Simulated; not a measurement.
**PrO$_{2}$: single-point calculation**

System: PrO$_{2}$ (Fm-3m, 3 atoms in the cell).
Method: DFT LDA+U, scalar-relativistic, plane waves, PAW, Ueff = 6 eV on Pr f, no spin polarisation.

It belongs to a series of runs on one base structure; here: no spin polarisation.

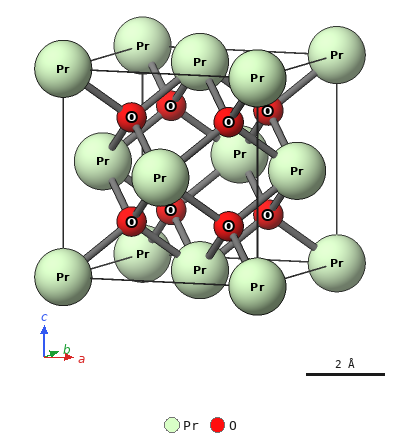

Fig. 1: The structure (ball-and-stick view of the cell 4 times as large as that of the calculation, set on its symmetry axes, seen slightly off an axis). An atom can appear more than once, as a periodic image.

The input
```yaml
crystal:
  lattice:
    - [0.0, 2.7010010006, 2.7010010006]
    - [2.7010010006, 0.0, 2.7010010006]
    - [2.7010010006, 2.7010010006, 0.0]
  atoms:
    - { symbol: Pr, position: [0.0, 0.0, 0.0] }
    - { symbol: O, position: [0.25, 0.25, 0.25] }
    - { symbol: O, position: [0.75, 0.75, 0.75] }
basis:
  ecutwfc: 420
  ecutrho_ratio: 4
kpoints:
  mp_grid: { grid: [8, 8, 8] }
hamiltonian:
  xc: lda
  hubbard: { sites: [{ species: Pr, l: f, u_eff: 6.0 }] }
scf:
  occupations: { method: gaussian, width: 0.05 }
output:
  forces: true
  stress: true
  eigenvalues: true
  populations: true
  hubbard: { sites: [{ species: Pr, l: f }] }
```

Machine: 4 threads of Arm Neoverse V2, 24 GiB of memory available, shared host.

Run as:
```bash
dft run input.yaml --threads 4 --pin off --max-ram 9216MiB --backend cpu --events-out ev --progress --plain --runs-dir out
```

The program's output
```
Pr: projections on atomic orbitals take those of the free atom [Kr 4d10] 4f3 5s2 5p6 5d0 6s2, of charge +0.00 (hamiltonian.pseudopotentials.projection_atoms); the dataset's partial waves leave at most 1.4e-3 of an orbital's norm unspanned inside its sphere
O: projections on atomic orbitals take those of the free atom [He] 2s2 2p4, of charge +0.00 (hamiltonian.pseudopotentials.projection_atoms); the dataset's partial waves leave at most 1.9e-8 of an orbital's norm unspanned inside its sphere
band count auto-derived: 22, from the close of a first SCF at 17 (N_el = 25.0; filled up to band 13; 17 by the electrons, moments and atoms)
Engine: dft, aarch64-unknown-linux-gnu
Pseudopotentials: kind: paw
Pseudopotential: Pr, paw, valence charge 13, recommended cutoff 420 eV (normal), Pr.paw
Pseudopotential: O, paw, valence charge 6, recommended cutoff 420 eV (normal), O.paw
Functional definition: SPW92
  exchange = slater_x
  correlation = pw_c
Crystal: 3 atoms, lattice volume = 39.410 Å³
Basis set: ecut = 420 eV, 749 PW (Γ)
Bands: 17, of which v1, the nominal top of the filled ones, is band 13 counted from 1 (12 counted from 0)
Symmetry: 48 space group operations
Space group: Fm-3m (ITA 225), of the structure as read, at distance tolerance 3.4e-5 Å
k-points: 29 of 512
Non-local potential: Pr, projectors of the file, l = 0: 3, l = 1: 2, l = 2: 2, l = 3: 3
Non-local potential: O, projectors of the file, l = 0: 2, l = 1: 2, l = 2: 1
PAW form: soft (Blöchl's): semilocal exchange-correlation on the pseudo side does not see the compensation charge
PAW frozen core: Pr, regenerated for the run's functional, and the local potential with it (the file was generated under x = pbe(κ = 0.804, μ = 0.2195149727645171), c = pbe(β = 0.06672455060314922))
PAW frozen core: O, regenerated for the run's functional, and the local potential with it (the file was generated under x = pbe(κ = 0.804, μ = 0.2195149727645171), c = pbe(β = 0.06672455060314922))
PAW one-centre angular grid: Pr, 590 points (default); XC on 64 Gauss nodes
PAW one-centre angular grid: O, 110 points (default); XC on 64 Gauss nodes
Initial density: superposition of atomic densities (chi_scale 0.1, normalization cell, long waves kept (reshape's long-wave potential 0.00 eV rms))
Initial wavefunctions: pseudopotential atomic-orbital guess
Functional: x = slater, c = lda
SCF iter   1: F=—  HF=-7862.439037 eV  |F-HF|=—  |Δ(HF+E_count)|=         —  Δρ=9.28e-2  dr2=1.83e0  ethr=3.10e-3  ⟨swp⟩=4.0  Hψ=1989  notcnv=0
preconditioner: auto → Kerker (q_TF=auto, 2.529 Å⁻¹)  [metal: Δε(μ)=0.002 eV  Ē_g=10.761 eV  σ=0.050 eV  W_gap=0.02  n_scr=14 (ndim 8)  ℏωp=28.4 eV  f_vac=0.000  D(μ)=20.84/eV (n_scr^D=608)]
SCF iter   2: F=—  HF=-7862.357132 eV  |F-HF|=—  |Δ(HF+E_count)|=   8.19e-2  Δρ=5.52e-2  dr2=1.27e0  ethr=3.10e-3  ⟨swp⟩=3.2  Hψ=1308  notcnv=0  defer=1
SCF iter   3: F=—  HF=-7862.379154 eV  |F-HF|=—  |Δ(HF+E_count)|=   2.20e-2  Δρ=4.20e-2  dr2=5.20e-1  ethr=3.10e-3  ⟨swp⟩=3.6  Hψ=1358  notcnv=0
SCF iter   4: F=—  HF=-7862.441663 eV  |F-HF|=—  |Δ(HF+E_count)|=   6.25e-2  Δρ=2.19e-2  dr2=1.77e-1  ethr=2.08e-3  ⟨swp⟩=3.7  Hψ=1100  notcnv=0
SCF iter   5: F=—  HF=-7862.421308 eV  |F-HF|=—  |Δ(HF+E_count)|=   2.04e-2  Δρ=1.37e-2  dr2=8.79e-2  ethr=7.09e-4  ⟨swp⟩=2.4  Hψ=759  notcnv=0  defer=2
SCF iter   6: F=—  HF=-7862.413495 eV  |F-HF|=—  |Δ(HF+E_count)|=   7.81e-3  Δρ=5.24e-3  dr2=8.76e-3  ethr=3.52e-4  ⟨swp⟩=2.6  Hψ=703  notcnv=0  defer=2
SCF iter   7: F=—  HF=-7862.412501 eV  |F-HF|=—  |Δ(HF+E_count)|=   9.94e-4  Δρ=2.02e-3  dr2=1.61e-3  ethr=3.50e-5  ⟨swp⟩=2.5  Hψ=887  notcnv=0  defer=2
SCF iter   8: F=—  HF=-7862.412318 eV  |F-HF|=—  |Δ(HF+E_count)|=   1.83e-4  Δρ=2.87e-4  dr2=2.79e-5  ethr=6.43e-6  ⟨swp⟩=2.2  Hψ=705  notcnv=0  defer=2
SCF iter   9: F=—  HF=-7862.412366 eV  |F-HF|=—  |Δ(HF+E_count)|=   4.85e-5  Δρ=1.27e-4  dr2=5.91e-6  ethr=1.12e-7  ⟨swp⟩=2.4  Hψ=777  notcnv=0  defer=2
SCF iter  10: F=-7862.412367 eV  HF=-7862.412367 eV  |F-HF|=2.18e-8  |Δ(HF+E_count)|=   9.29e-7  Δρ=1.17e-5  dr2=4.54e-8  ethr=4.00e-10  ⟨swp⟩=5.7  Hψ=2477  notcnv=0
SCF 1, on 17 bands, converged in 10 iterations: F = -7862.412367 eV; the run's SCF on all bands comes behind
  greatest PAW one-centre occupation: 0.957 electrons in one spin orbital (limit 2), on the Pr atom at site 0 (counted from 0), in its partial waves of l = 0
The result of the SCF on 17 bands, without a stress, told ahead of the SCF on all bands, whose result is the run's:
SCF converged after 10 iterations
Free energy (F): -7862.412367 eV
Harris-Foulkes:  -7862.412367 eV  (|F-HF|=2.18e-8)
Internal energy: -7862.400900 eV  (E = F + TS)
E sigma→0 (E₀):  -7862.406634 eV
Entropy (-TS):   -0.011468 eV (-3.823 meV/atom)
Fermi energy:    12.626035 eV
--- Per-component energies (eV) ---
  E_band       = 26.330957
  E_kinetic    = 716.468721
  E_local      = -1052.620793  (includes V_loc(G=0)·N_el)
  E_nonlocal   = 129.551138
  E_hartree    = 368.166654
  E_xc         = -379.849741
  E_vxc        = -447.829257  (∫ρ·V_xc dr)
  E_hubbard    = 4.530676  (on-site DFT+U / exact-exchange correction)
  E_vhub       = 3.343889  (the Hubbard potential's part of the band-sum identity)
  E_paw        = -5738.683550  (= ΣΔE_a)
  E_vpaw       = -58.923140  (= ΣTr[D̂ρ^β])
  E_aug_tail   = 0.004947  (compensation charges beyond the density's cutoff)
  E_ewald      = -1910.733287
  E_core_change = 0.764336  (= ΣΔE_core)
  E_smearing   = -0.011468  (= −TS)
  E_closure    = -0.000000  (closes the sum)
  Σ components = -7862.412367   (vs F -7862.412367, Δ=0.00e0)
--- Forces (eV/Å), atoms counted from 1 ---
  atom   1  Pr    -0.00000000     0.00000000    -0.00000000
  atom   2  O      0.00000000    -0.00000000     0.00000000
  atom   3  O      0.00000000    -0.00000000    -0.00000000
  max |Σ_I F_I| component: 3.24e-17 eV/Å
--- Band table (eV; the first three rows and the last of 29) ---
  k-point 0: bands = ["-23.7373", "-5.2275", "-5.0789", "-5.0789", "-5.0789", "-3.8859", "6.9970", "6.9970", "6.9970", "10.4595", "10.4595", "10.4595", "13.1068", "13.2849", "13.2849", "13.2849", "13.8745"]
  k-point 1: bands = ["-23.7154", "-6.2348", "-5.1091", "-5.1091", "-4.2210", "-3.8258", "7.1470", "7.1470", "7.3975", "10.2928", "10.3794", "10.3794", "13.1280", "13.1545", "13.1904", "13.1904", "13.8646"]
  k-point 2: bands = ["-23.6620", "-7.1240", "-5.1797", "-5.1797", "-4.4816", "-2.8411", "7.4940", "7.4940", "8.3396", "9.9707", "10.2403", "10.2403", "12.8854", "13.0265", "13.0265", "13.2087", "13.8670"]
  k-point 28: bands = ["-23.5272", "-7.4076", "-7.4076", "-5.5958", "-2.5011", "-2.5011", "7.9642", "8.3480", "9.8903", "9.8903", "10.2936", "10.4389", "12.5664", "12.6883", "12.6883", "13.7253", "13.8109"]
Bands: 22, of which v1, the nominal top of the filled ones, is band 13 counted from 1 (12 counted from 0)
Initial density: handed on by an earlier stage of this run
iter 1 solved again at ethr=1.21e-8 eV; its pass at ethr=3.10e-3 eV (dr2=3.03e-6 eV) is discarded
SCF iter   1: F=—  HF=-7862.412367 eV  |F-HF|=—  |Δ(HF+E_count)|=         —  Δρ=1.11e-5  dr2=3.99e-8  ethr=1.21e-8  ⟨swp⟩=3.5  Hψ=4761  notcnv=0
preconditioner: auto → LDOS  [metal: Δε(μ)=0.020 eV  Ē_g=11.687 eV  σ=0.050 eV  W_gap=0.22  n_scr=14 (ndim 8)  ℏωp=28.4 eV  f_vac=0.031  D(μ)=9.17/eV (n_scr^D=168)  β→1.0]
SCF iter   2: F=-7862.412367 eV  HF=-7862.412367 eV  |F-HF|=5.73e-9  |Δ(HF+E_count)|=   9.33e-9  Δρ=5.30e-6  dr2=6.05e-9  ethr=1.60e-10  ⟨swp⟩=6.1  Hψ=2709  notcnv=0
SCF 2 converged in 2 iterations: F = -7862.412367 eV  dr2 = 6.05e-9
```

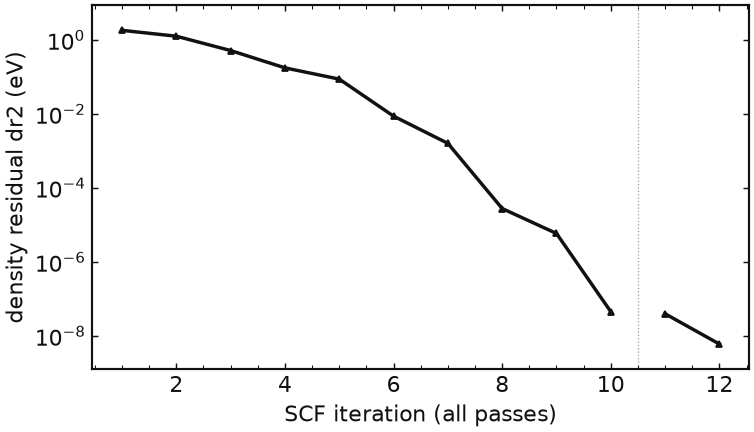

Fig. 2: Convergence of the self-consistent field: density residual dr2 against the SCF iteration. The dotted line parts a first SCF on fewer bands from the closing SCF on all bands, which starts from the first one's density. The passes take 10 and 2 iterations.

```
SCF converged after 12 iterations (10 of them on 17 bands)
Free energy (F): -7862.412367 eV
Harris-Foulkes:  -7862.412367 eV  (|F-HF|=5.73e-9)
Internal energy: -7862.400899 eV  (E = F + TS)
E sigma→0 (E₀):  -7862.406633 eV
Entropy (-TS):   -0.011468 eV (-3.823 meV/atom)
Fermi energy:    12.625886 eV
--- Per-component energies (eV) ---
  E_band       = 26.330345
  E_kinetic    = 716.468035
  E_local      = -1052.622383  (includes V_loc(G=0)·N_el)
  E_nonlocal   = 129.553544
  E_hartree    = 368.167083
  E_xc         = -379.849466
  E_vxc        = -447.828866  (∫ρ·V_xc dr)
  E_hubbard    = 4.530773  (on-site DFT+U / exact-exchange correction)
  E_vhub       = 3.344047  (the Hubbard potential's part of the band-sum identity)
  E_paw        = -5738.684482  (= ΣΔE_a)
  E_vpaw       = -58.924418  (= ΣTr[D̂ρ^β])
  E_aug_tail   = 0.004947  (compensation charges beyond the density's cutoff)
  E_ewald      = -1910.733287
  E_core_change = 0.764336  (= ΣΔE_core)
  E_smearing   = -0.011468  (= −TS)
  E_closure    = 0.000000  (closes the sum)
  Σ components = -7862.412367   (vs F -7862.412367, Δ=0.00e0)
--- Forces (eV/Å), atoms counted from 1 ---
  atom   1  Pr     0.00000000    -0.00000000    -0.00000000
  atom   2  O      0.00000000     0.00000000    -0.00000000
  atom   3  O     -0.00000000    -0.00000000     0.00000000
  max |Σ_I F_I| component: 1.85e-17 eV/Å
--- Stress (GPa, compression-positive) ---
       -7.664992      -0.000000      -0.000000
        0.000000      -7.664992      -0.000000
       -0.000000      -0.000000      -7.664992
  P = ⅓ Tr σ = -7.6650 GPa (-76.650 kbar)
--- Band table (eV; the first three rows and the last of 29) ---
  k-point 0: bands = ["-23.7373", "-5.2275", "-5.0790", "-5.0790", "-5.0790", "-3.8859", "6.9970", "6.9970", "6.9970", "10.4595", "10.4595", "10.4595", "13.1067", "13.2847", "13.2847", "13.2847", "13.8744", "13.8744", "13.8744", "16.5552", "16.5552", "17.5426"]
  k-point 1: bands = ["-23.7155", "-6.2348", "-5.1092", "-5.1092", "-4.2210", "-3.8258", "7.1470", "7.1470", "7.3975", "10.2928", "10.3794", "10.3794", "13.1279", "13.1544", "13.1902", "13.1902", "13.8645", "13.8645", "13.8754", "16.7860", "16.7860", "18.0197"]
  k-point 2: bands = ["-23.6621", "-7.1240", "-5.1798", "-5.1798", "-4.4815", "-2.8411", "7.4940", "7.4940", "8.3396", "9.9708", "10.2403", "10.2403", "12.8853", "13.0264", "13.0264", "13.2086", "13.8668", "13.8668", "13.8780", "17.1679", "17.1679", "18.7457"]
  k-point 28: bands = ["-23.5272", "-7.4076", "-7.4076", "-5.5959", "-2.5011", "-2.5011", "7.9642", "8.3480", "9.8904", "9.8904", "10.2936", "10.4390", "12.5663", "12.6881", "12.6881", "13.7253", "13.8108", "13.8108", "13.8501", "16.9118", "18.0510", "19.5477"]
Occupation matrices written to [file]
--- Löwdin populations: 3 sites ---
  site symbol       q [e]
     0     Pr     12.2752
     1      O      6.3232
     2      O      6.3232
  spilling = 0.003139 (of n_electrons = 25.000000)
--- Occupation matrices: 1 shell (run DFT+U table (all-electron-ortho-atomic); ε = 2.48e-3) ---
  Pr0 f_4F: site group Oh (m-3m)
  Pr0 f_4F -      Tr n = 0.9529  λ = 0.027 0.027 0.027 0.156 0.239 0.239 0.239  [3× z(x2-y2) 0.33 (T2u 1.00) T2u(1.00) | xyz 1.00 (A2u 1.00) A2u(1.00) | 3× z3 0.33 (T1u 1.00) T1u(1.00)]
  Tr n, λ and their labels are of the run-group-symmetrised matrices; stabiliser: 96 of 96 elements of G0×{1,Θ} (closed), max defect 1.1e-15 at τ = 5.3e-4
```

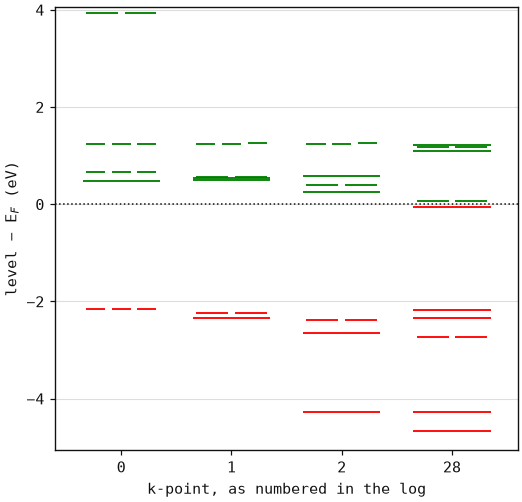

Fig. 3: Kohn–Sham levels near the Fermi level (dotted) at the few k-points that the log prints; levels within 0.02 eV of each other stand side by side. The system is metallic on the full mesh.

Summary

```tsv
quantity	value
outcome	converged
space group (tolerance 0.01 Å)	Fm-3m (225)
electrons treated	25
free energy	−7862.4124 eV
Fermi energy	12.626 eV
gap on the k-point mesh	none (metallic)
pressure	−7.66 GPa
largest force (length of the vector)	under 0.001 eV/Å
wall time	1.4 s (CPU time 4.2 s)
peak memory	0.34 GiB
```

Remarks

The f shell of Pr is treated without spin polarisation or a localised state, so a metallic result may be an artefact of the set-up. DFT+U on an f shell has many self-consistent states, and spin–orbit coupling is left out here. The cell is under a tension of 7.7 GPa at this level, so it is not at its equilibrium volume.
